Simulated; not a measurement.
For Cm²⁺ in [Rn] 5f8, the spin moment of the 5f shell is fixed at a series of values. Theory: scalar-relativistic Kohn-Sham, PBE, spin-polarised, spherical densities, finite nucleus (computed with the in-house radial solver). Wanted, and plotted below: the energy and the exchange splitting.

The energy falls with the moment, to −4.93 eV at M = 6 μB, the largest moment run, in line with Hund's first rule (at fractional spins the functional's fractional-spin error adds to the fall). A fit E = −I M²/4 gives an exchange integral I of about 0.55 eV, and the exchange splitting grows nearly in proportion to M, to 3.29 eV (0.55 eV per μB).

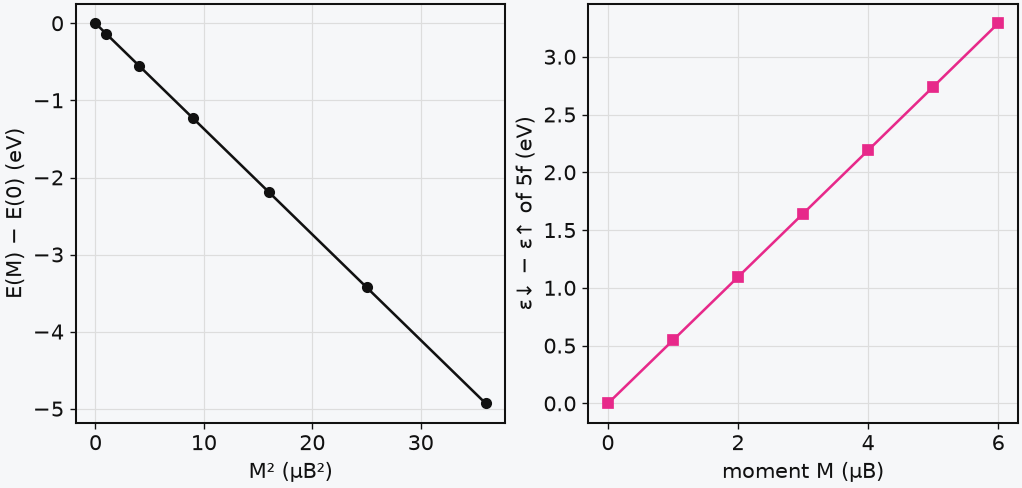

Run times: 7 timed runs behind this needed 0.32 to 0.33 s of wall time each (median 0.32 s), on one thread (processor not recorded).
